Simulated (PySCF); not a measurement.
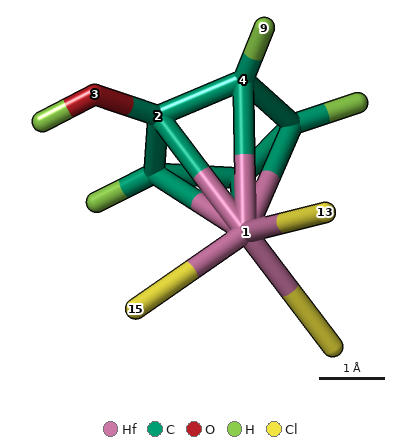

Figure 1. The input geometry (stick view, seen at a tilt; atoms are numbered from 1 in the order of the input). Sticks mark near contacts. Bond lengths as drawn: Cl–Hf 2.22 to 2.38 Å, C–C 1.37 to 1.52 Å, C–H 1.02 to 1.10 Å, C–Hf 2.36 to 2.47 Å, C–O 1.32 Å and H–O 0.92 Å.

# Run report: C$_{5}$H$_{5}$Cl$_{3}$HfO, geometry relaxation

System: C$_{5}$H$_{5}$Cl$_{3}$HfO (Hf(C5H4OH)Cl3).
Method: PBE0-D3(BJ)/def2-SVP geometry optimisation, gas phase (PySCF 2.14.0).

It belongs to a series of runs on one base structure; here: ring: Cp to C5H4OH.

### Input
```
{"job": {"xc": "PBE0", "basis": "def2-SVP", "d3": "d3bj", "grid": 1, "maxiter": 30, "shake": 0.03, "kind": "geom"}, "charge": 0, "multiplicity": 1}
Hf    -0.002250     0.176200    -1.335220
C      0.753080    -0.593860     0.759320
O      1.817500    -1.381470     0.749270
C      0.928750     0.841950     0.781670
C     -0.522990     1.300100     0.732590
C     -1.392760     0.220480     0.702780
C     -0.558940    -0.982180     0.691210
H      1.674040    -2.286280     0.669330
H      1.718150     1.428510     1.034660
H     -0.820160     2.338970     0.959820
H     -2.484220     0.226290     0.826220
H     -0.939110    -1.987620     0.783340
Cl     1.390000     1.533740    -2.459420
Cl    -1.953680     0.860050    -2.511020
Cl     0.359830    -1.770990    -2.340570
```

The first line tells a small driver script what to run in PySCF; the rest is the geometry in Å.

Launch command:
```bash
OMP_NUM_THREADS=1 python <driver script> task.json out
```

### What the program printed
```
step   0  E = -1696.23368009  max force = 0.132851
step   1  E = -1696.27457163  max force = 0.030410
step   2  E = -1696.27983625  max force = 0.013012
step   3  E = -1696.28374467  max force = 0.011609
step   4  E = -1696.28492987  max force = 0.007294
step   5  E = -1696.28531177  max force = 0.003416
step   6  E = -1696.28555497  max force = 0.003864
step   7  E = -1696.28567708  max force = 0.004591
step   8  E = -1696.28585242  max force = 0.002918
step   9  E = -1696.28593359  max force = 0.000943
step  10  E = -1696.28595520  max force = 0.000946
step  11  E = -1696.28596505  max force = 0.000785
step  12  E = -1696.28597641  max force = 0.000522
step  13  E = -1696.28598454  max force = 0.000374
optimisation converged
```

### Trajectory as extended XYZ (Å, eV, eV/Å), 14 frames, from step=0 to step=13
```
15
Properties=species:S:1:pos:R:3:forces:R:3 step=0 energy=-46156.86945
Hf   -0.0022    0.1762   -1.3352   -2.3275   1.8933  -1.3420
C     0.7531   -0.5939    0.7593    2.3323   1.1361   1.5775
O     1.8175   -1.3815    0.7493    1.8017   2.1530   0.3349
C     0.9287    0.8419    0.7817   -6.8315  -2.6497  -0.5815
C    -0.5230    1.3001    0.7326    2.3213   0.8733   1.6852
C    -1.3928    0.2205    0.7028    0.8588  -1.3566   0.7191
C    -0.5589   -0.9822    0.6912   -2.4511   0.8620   0.5591
H     1.6740   -2.2863    0.6693   -0.8925  -2.5163  -0.2802
H     1.7182    1.4285    1.0347    2.7616   1.6859   0.3550
H    -0.8202    2.3390    0.9598    0.1088  -0.3322  -0.6198
H    -2.4842    0.2263    0.8262    0.3512   0.1140  -0.4359
H    -0.9391   -1.9876    0.7833   -0.0090  -0.4304  -0.3215
Cl    1.3900    1.5337   -2.4594    1.6560   1.3463  -0.7996
Cl   -1.9537    0.8600   -2.5110   -0.2243  -0.0631   0.2540
Cl    0.3598   -1.7710   -2.3406    0.5443  -2.7155  -1.1043
15
Properties=species:S:1:pos:R:3:forces:R:3 step=1 energy=-46157.98217
Hf   -0.0424    0.1926   -1.4044   -0.4852   0.3662  -1.5637
C     0.7897   -0.5880    0.8044    0.4847  -0.2895   0.1762
O     1.8661   -1.3862    0.7993    0.3529   0.3634   0.1070
C     0.8480    0.8280    0.7753   -0.2763   0.4724   0.5904
C    -0.5053    1.3215    0.7911    0.7975  -0.5898   0.3692
C    -1.3447    0.2073    0.7449   -0.3656  -0.5894   0.3284
C    -0.5535   -0.9905    0.7183   -0.5356   0.5312   0.2030
H     1.6174   -2.3113    0.7192   -0.1494  -0.0894  -0.0575
H     1.7038    1.4620    0.9971    0.2730  -0.1717  -0.3886
H    -0.7916    2.3560    0.9789   -0.0480   0.0116  -0.3966
H    -2.4261    0.2149    0.8477   -0.1377   0.0621  -0.3064
H    -0.9304   -2.0111    0.7777    0.0090  -0.0056  -0.2225
Cl    1.4443    1.6660   -2.5439   -0.0689  -0.2216   0.4162
Cl   -2.0588    0.8673   -2.4778    0.1617  -0.1158   0.3382
Cl    0.3507   -1.9046   -2.4839   -0.0120   0.2658   0.4067
15
Properties=species:S:1:pos:R:3:forces:R:3 step=2 energy=-46158.12542
Hf   -0.0732    0.2056   -1.4149   -0.2289   0.1765  -0.6691
C     0.8025   -0.5911    0.8138    0.1201  -0.2552  -0.1851
O     1.8988   -1.3641    0.7988   -0.1499  -0.2203   0.0515
C     0.8601    0.8189    0.7769    0.1442   0.2677   0.5425
C    -0.4825    1.2871    0.8024   -0.1230   0.2579   0.2032
C    -1.3584    0.1916    0.7608    0.2681  -0.1753   0.1483
C    -0.5596   -0.9872    0.7246    0.0950  -0.1515   0.1687
H     1.6354   -2.2895    0.6977    0.1125   0.1084  -0.0089
H     1.7450    1.4445    0.9389   -0.1007  -0.2489  -0.3066
H    -0.7654    2.3268    0.9454   -0.0834   0.1263  -0.2826
H    -2.4449    0.2119    0.8257    0.0117   0.0703  -0.2055
H    -0.9355   -2.0104    0.7499    0.0542  -0.0180  -0.1455
Cl    1.4322    1.6902   -2.4917    0.0004  -0.1196   0.2916
Cl   -2.1004    0.8800   -2.4030   -0.1328   0.0161   0.1010
Cl    0.3132   -1.8902   -2.4813    0.0123   0.1656   0.2966
15
Properties=species:S:1:pos:R:3:forces:R:3 step=3 energy=-46158.23178
Hf   -0.1219    0.2402   -1.4098   -0.1755   0.0962   0.2093
C     0.8245   -0.6166    0.8053   -0.3376   0.0558  -0.3845
O     1.9285   -1.3815    0.7617   -0.3724  -0.2688   0.0265
C     0.8680    0.7995    0.7939    0.5970   0.0063   0.2716
C    -0.4639    1.2817    0.8260   -0.3435  -0.0992   0.0055
C    -1.3403    0.1739    0.7826    0.2043   0.1542  -0.0387
C    -0.5511   -1.0058    0.7172    0.4791  -0.1430   0.1390
H     1.6662   -2.3055    0.6264    0.1523   0.2292   0.0107
H     1.7818    1.3986    0.8677   -0.1898  -0.1298  -0.1150
H    -0.7557    2.3288    0.8933   -0.0194   0.0133  -0.0950
H    -2.4283    0.2112    0.7928    0.0166  -0.0008  -0.0752
H    -0.9245   -2.0302    0.6786    0.0126   0.0273  -0.0287
Cl    1.4123    1.7485   -2.3626    0.1370   0.0719   0.0917
Cl   -2.1875    0.9277   -2.2789   -0.2264   0.0825  -0.0538
Cl    0.2589   -1.8467   -2.4503    0.0659  -0.0951   0.0368
15
Properties=species:S:1:pos:R:3:forces:R:3 step=4 energy=-46158.26403
Hf   -0.1611    0.2898   -1.3908   -0.2519   0.0879   0.3751
C     0.8333   -0.6431    0.7757   -0.2358   0.0812  -0.2873
O     1.9326   -1.4071    0.6994   -0.1874  -0.1753   0.0375
C     0.8885    0.7705    0.8165    0.1910  -0.0731  -0.0009
C    -0.4469    1.2568    0.8589   -0.1434  -0.0545  -0.0537
C    -1.3255    0.1505    0.8000    0.1329   0.2031  -0.1108
C    -0.5405   -1.0273    0.6995    0.3312  -0.1518   0.0344
H     1.6799   -2.3239    0.5252    0.0628   0.1054  -0.0084
H     1.8132    1.3478    0.8321   -0.1009   0.0289   0.0337
H    -0.7462    2.3043    0.8876    0.0251   0.0115   0.0483
H    -2.4126    0.2009    0.7736    0.0168  -0.0347   0.0276
H    -0.9134   -2.0475    0.6080   -0.0045   0.0030   0.0349
Cl    1.4122    1.8301   -2.2163    0.0635   0.0607  -0.0245
Cl   -2.2692    1.0076   -2.1755    0.0315   0.0079  -0.0446
Cl    0.2230   -1.7854   -2.4500    0.0691  -0.1003  -0.0613
15
Properties=species:S:1:pos:R:3:forces:R:3 step=5 energy=-46158.27442
Hf   -0.1773    0.3156   -1.3759   -0.1383   0.0378   0.1757
C     0.8366   -0.6531    0.7501   -0.0335   0.0356  -0.1238
O     1.9283   -1.4227    0.6555    0.0060  -0.0207   0.0528
C     0.8956    0.7593    0.8244   -0.0097  -0.0859  -0.0503
C    -0.4427    1.2436    0.8818    0.0206  -0.0412  -0.0163
C    -1.3158    0.1370    0.8093    0.0154   0.0472  -0.0628
C    -0.5295   -1.0410    0.6872    0.0547   0.0007   0.0110
H     1.6764   -2.3330    0.4620   -0.0063  -0.0046  -0.0373
H     1.8146    1.3402    0.8384   -0.0023   0.0544   0.0402
H    -0.7427    2.2909    0.9257    0.0240  -0.0090   0.0546
H    -2.4030    0.1832    0.7881    0.0032  -0.0265   0.0391
H    -0.9006   -2.0602    0.5843   -0.0104  -0.0042   0.0228
Cl    1.3978    1.8720   -2.1772    0.0197   0.0255  -0.0289
Cl   -2.2882    1.0399   -2.1430    0.0145   0.0100  -0.0477
Cl    0.2178   -1.7478   -2.4667    0.0425  -0.0191  -0.0291
15
Properties=species:S:1:pos:R:3:forces:R:3 step=6 energy=-46158.28104
Hf   -0.2039    0.3574   -1.3555   -0.0458   0.0265  -0.0912
C     0.8458   -0.6697    0.7093    0.1632  -0.0445   0.0502
O     1.9311   -1.4422    0.5835    0.1249   0.0971   0.0486
C     0.9061    0.7385    0.8333   -0.1201  -0.0344  -0.0595
C    -0.4335    1.2161    0.9256    0.1091   0.0285   0.0162
C    -1.3033    0.1116    0.8296   -0.0499  -0.0939   0.0079
C    -0.5136   -1.0613    0.6665   -0.1987   0.0641  -0.0141
H     1.6765   -2.3409    0.3516   -0.0445  -0.0761  -0.0622
H     1.8170    1.3295    0.8550    0.0609   0.0360   0.0251
H    -0.7316    2.2615    1.0110    0.0098  -0.0155   0.0379
H    -2.3908    0.1494    0.8300   -0.0044  -0.0071   0.0350
H    -0.8834   -2.0790    0.5484   -0.0084  -0.0097  -0.0040
Cl    1.3648    1.9367   -2.1376   -0.0295  -0.0265  -0.0075
Cl   -2.3204    1.0931   -2.1002    0.0302  -0.0091  -0.0170
Cl    0.2064   -1.6766   -2.5065    0.0034   0.0646   0.0344
15
Properties=species:S:1:pos:R:3:forces:R:3 step=7 energy=-46158.28436
Hf   -0.2371    0.4038   -1.3341    0.0366   0.0318  -0.1892
C     0.8582   -0.6896    0.6662    0.2096  -0.0745   0.1359
O     1.9419   -1.4570    0.5012    0.1207   0.1084   0.0252
C     0.9184    0.7129    0.8409   -0.1232   0.0151  -0.0465
C    -0.4194    1.1836    0.9769    0.1019   0.0337   0.0165
C    -1.2892    0.0814    0.8575   -0.0625  -0.1259   0.0462
C    -0.5001   -1.0838    0.6420   -0.2361   0.0858  -0.0143
H     1.6848   -2.3396    0.2159   -0.0413  -0.0702  -0.0645
H     1.8245    1.3117    0.8682    0.0664  -0.0008   0.0117
H    -0.7143    2.2250    1.1088   -0.0039  -0.0149   0.0268
H    -2.3766    0.1123    0.8850   -0.0087   0.0078   0.0288
H    -0.8707   -2.0985    0.5020   -0.0024  -0.0024  -0.0180
Cl    1.3235    2.0030   -2.0955   -0.0440  -0.0403  -0.0104
Cl   -2.3594    1.1509   -2.0442    0.0037  -0.0136  -0.0133
Cl    0.1827   -1.5922   -2.5470   -0.0169   0.0599   0.0652
15
Properties=species:S:1:pos:R:3:forces:R:3 step=8 energy=-46158.28913
Hf   -0.2640    0.4337   -1.3201    0.0448   0.0586  -0.1501
C     0.8702   -0.7023    0.6377    0.1152  -0.0517   0.1189
O     1.9553   -1.4603    0.4381    0.0380   0.0504  -0.0041
C     0.9283    0.6962    0.8430   -0.0620   0.0468  -0.0172
C    -0.4065    1.1609    1.0162    0.0476   0.0103  -0.0016
C    -1.2783    0.0600    0.8853   -0.0169  -0.0833   0.0443
C    -0.4912   -1.0972    0.6276   -0.1232   0.0510  -0.0019
H     1.6965   -2.3255    0.1006   -0.0151  -0.0206  -0.0412
H     1.8336    1.2982    0.8752    0.0345  -0.0291  -0.0077
H    -0.6980    2.1974    1.1871   -0.0131  -0.0067   0.0120
H    -2.3649    0.0854    0.9407   -0.0039   0.0165   0.0113
H    -0.8638   -2.1093    0.4728    0.0030   0.0032  -0.0228
Cl    1.2845    2.0407   -2.0868   -0.0312  -0.0320   0.0082
Cl   -2.3921    1.1836   -2.0073   -0.0038  -0.0204   0.0003
Cl    0.1575   -1.5376   -2.5661   -0.0139   0.0071   0.0515
15
Properties=species:S:1:pos:R:3:forces:R:3 step=9 energy=-46158.29134
Hf   -0.2825    0.4475   -1.3123    0.0332   0.0455  -0.0229
C     0.8788   -0.7079    0.6244   -0.0081   0.0006   0.0485
O     1.9651   -1.4568    0.3972   -0.0263  -0.0204  -0.0198
C     0.9350    0.6890    0.8423    0.0199   0.0320  -0.0062
C    -0.3965    1.1501    1.0388   -0.0217  -0.0037  -0.0184
C    -1.2699    0.0488    0.9074    0.0039  -0.0076   0.0149
C    -0.4861   -1.1028    0.6234    0.0146  -0.0004   0.0105
H     1.7051   -2.3044    0.0153    0.0092   0.0171  -0.0124
H     1.8429    1.2888    0.8704   -0.0004  -0.0287  -0.0085
H    -0.6876    2.1831    1.2293   -0.0109  -0.0020   0.0111
H    -2.3557    0.0732    0.9805    0.0004   0.0126   0.0021
H    -0.8604   -2.1126    0.4574    0.0048   0.0042  -0.0116
Cl    1.2581    2.0549   -2.0849   -0.0034  -0.0018   0.0007
Cl   -2.4169    1.1915   -1.9830   -0.0118  -0.0165  -0.0001
Cl    0.1377   -1.5184   -2.5621   -0.0034  -0.0309   0.0121
15
Properties=species:S:1:pos:R:3:forces:R:3 step=10 energy=-46158.29193
Hf   -0.2876    0.4480   -1.3099    0.0185   0.0311   0.0244
C     0.8817   -0.7074    0.6232   -0.0486   0.0217   0.0008
O     1.9670   -1.4540    0.3835   -0.0287  -0.0315  -0.0103
C     0.9378    0.6898    0.8410    0.0175   0.0096  -0.0019
C    -0.3934    1.1501    1.0441   -0.0156  -0.0067  -0.0196
C    -1.2669    0.0480    0.9167    0.0154   0.0113  -0.0041
C    -0.4840   -1.1022    0.6266    0.0389  -0.0172   0.0163
H     1.7062   -2.2915   -0.0202    0.0085   0.0198  -0.0032
H     1.8477    1.2867    0.8652   -0.0087  -0.0121  -0.0068
H    -0.6855    2.1818    1.2397   -0.0048  -0.0003   0.0082
H    -2.3523    0.0732    0.9961    0.0024   0.0063  -0.0019
H    -0.8585   -2.1115    0.4579    0.0031   0.0017  -0.0043
Cl    1.2493    2.0533   -2.0913    0.0066   0.0085   0.0021
Cl   -2.4257    1.1837   -1.9779   -0.0053  -0.0136   0.0035
Cl    0.1314   -1.5240   -2.5509    0.0008  -0.0286  -0.0032
15
Properties=species:S:1:pos:R:3:forces:R:3 step=11 energy=-46158.29220
Hf   -0.2908    0.4498   -1.3061    0.0192   0.0132   0.0342
C     0.8827   -0.7075    0.6210   -0.0403   0.0208  -0.0249
O     1.9656   -1.4540    0.3703   -0.0070  -0.0230   0.0047
C     0.9404    0.6895    0.8407    0.0124  -0.0114  -0.0014
C    -0.3902    1.1495    1.0487   -0.0098   0.0018  -0.0119
C    -1.2638    0.0474    0.9235   -0.0002   0.0136  -0.0113
C    -0.4825   -1.1025    0.6289    0.0241  -0.0138   0.0182
H     1.7027   -2.2805   -0.0538    0.0024   0.0079  -0.0035
H     1.8516    1.2840    0.8607   -0.0059   0.0030  -0.0024
H    -0.6831    2.1803    1.2484    0.0005  -0.0008   0.0061
H    -2.3489    0.0738    1.0063    0.0012   0.0012  -0.0010
H    -0.8572   -2.1110    0.4571    0.0005   0.0002   0.0017
Cl    1.2452    2.0549   -2.0897    0.0057   0.0103  -0.0011
Cl   -2.4322    1.1780   -1.9706   -0.0051  -0.0068   0.0019
Cl    0.1277   -1.5277   -2.5414    0.0023  -0.0161  -0.0092
15
Properties=species:S:1:pos:R:3:forces:R:3 step=12 energy=-46158.29250
Hf   -0.2893    0.4502   -1.3040    0.0154   0.0043   0.0114
C     0.8817   -0.7079    0.6206   -0.0158   0.0104  -0.0268
O     1.9622   -1.4566    0.3659    0.0062  -0.0061   0.0150
C     0.9415    0.6889    0.8410   -0.0038  -0.0160   0.0021
C    -0.3888    1.1502    1.0498    0.0059   0.0046  -0.0036
C    -1.2633    0.0489    0.9252   -0.0025   0.0028  -0.0081
C    -0.4831   -1.1018    0.6310   -0.0046  -0.0055   0.0138
H     1.6974   -2.2761   -0.0705   -0.0031  -0.0014  -0.0059
H     1.8534    1.2821    0.8600   -0.0010   0.0081  -0.0016
H    -0.6812    2.1807    1.2517    0.0032  -0.0001   0.0017
H    -2.3484    0.0768    1.0085    0.0005  -0.0009  -0.0004
H    -0.8584   -2.1100    0.4587   -0.0017  -0.0008   0.0020
Cl    1.2471    2.0553   -2.0883   -0.0005   0.0048   0.0007
Cl   -2.4321    1.1743   -1.9692   -0.0006  -0.0037   0.0036
Cl    0.1285   -1.5312   -2.5362    0.0024  -0.0004  -0.0038
15
Properties=species:S:1:pos:R:3:forces:R:3 step=13 energy=-46158.29273
Hf   -0.2868    0.4522   -1.3021    0.0123  -0.0021  -0.0083
C     0.8795   -0.7099    0.6195    0.0088  -0.0014  -0.0173
O     1.9579   -1.4614    0.3631    0.0099   0.0033   0.0166
C     0.9425    0.6864    0.8422   -0.0059  -0.0135   0.0036
C    -0.3870    1.1499    1.0513    0.0072   0.0053   0.0037
C    -1.2634    0.0503    0.9255   -0.0083  -0.0028  -0.0015
C    -0.4854   -1.1018    0.6314   -0.0192   0.0026   0.0063
H     1.6914   -2.2740   -0.0848   -0.0043  -0.0056  -0.0061
H     1.8550    1.2785    0.8612    0.0024   0.0055  -0.0007
H    -0.6777    2.1805    1.2554    0.0037   0.0006  -0.0015
H    -2.3484    0.0802    1.0085   -0.0008  -0.0007   0.0007
H    -0.8621   -2.1092    0.4580   -0.0027   0.0001   0.0012
Cl    1.2512    2.0577   -2.0834   -0.0058   0.0007  -0.0007
Cl   -2.4299    1.1749   -1.9674   -0.0006  -0.0007   0.0025
Cl    0.1304   -1.5305   -2.5344    0.0032   0.0087   0.0015
```

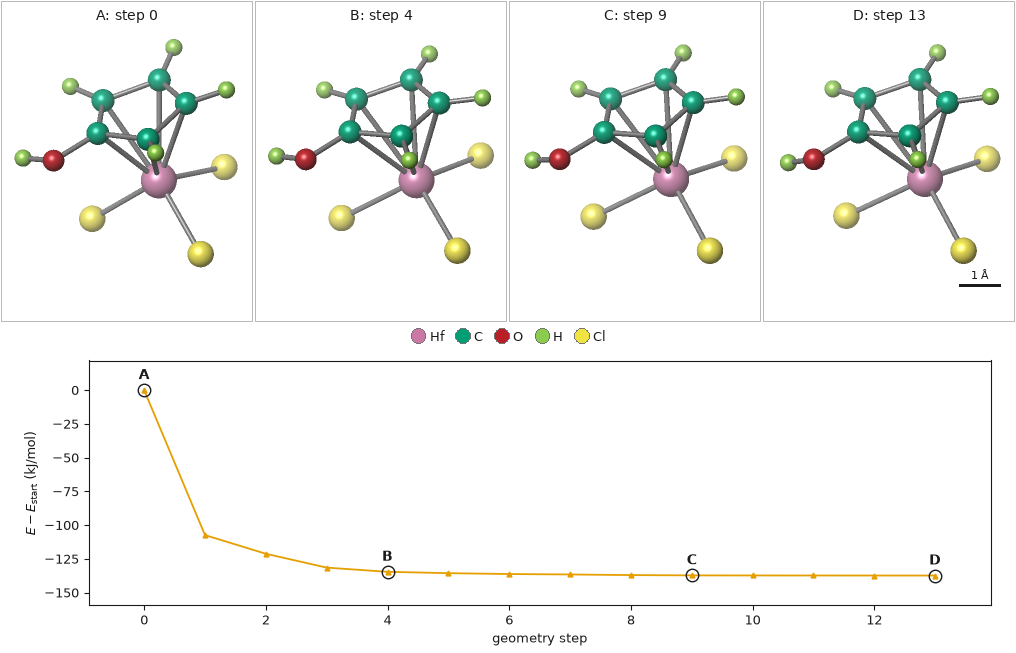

Figure 2. Frames of the relaxation (ball-and-stick view, seen at a tilt) above the curves, on which the letters mark them (steps are counted from 0).

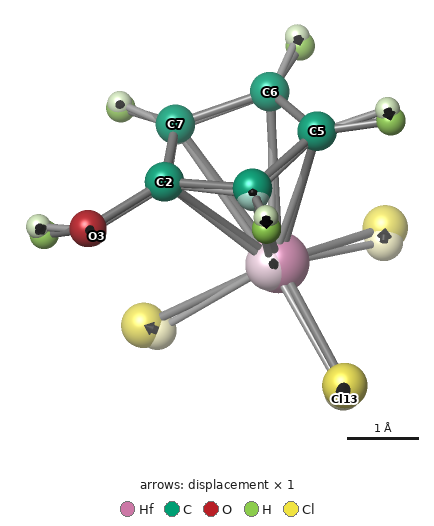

Figure 3. Start (faint) and end (solid) with the displacements as black arrows, at true length (ball-and-stick view, seen at a tilt). The two geometries are laid on each other by the best rigid fit. The energy falls by 137.3 kJ/mol in 13 geometry steps. The largest force component goes from 6.8 to 0.019 eV/Å. The atom that moves furthest after the best rigid fit is Cl13 (0.31 Å). Largest moves by element: Cl 0.31 Å, H 0.18 Å, Hf 0.14 Å, O 0.10 Å, C 0.09 Å. Distances before and after: Hf1–C2 2.356 → 2.530 Å, Hf1–Cl15 2.221 → 2.372 Å, Hf1–Cl13 2.246 → 2.357 Å, C4–C5 1.523 → 1.423 Å. Among the angles that change: Hf1–C5–H10 132.3° → 117.3°, Hf1–C4–H9 132.8° → 118.8°, Hf1–C6–H11 130.8° → 117.3°. (Atoms are counted from 1 in the order of the input.)

### Results in brief

```json
{"quantity": "outcome", "value": "converged"}
{"quantity": "total energy", "value": "−1696.285985 hartree"}
{"quantity": "dipole moment", "value": "3.95 D"}
{"quantity": "point group", "value": "C1"}
{"quantity": "hardware", "value": "1 CPU thread, shared host"}
{"quantity": "wall time", "value": "7.5 min"}
{"quantity": "peak memory", "value": "1 GiB"}
```

Hardware used: one thread of Arm Neoverse V2. The machine was shared with other jobs.
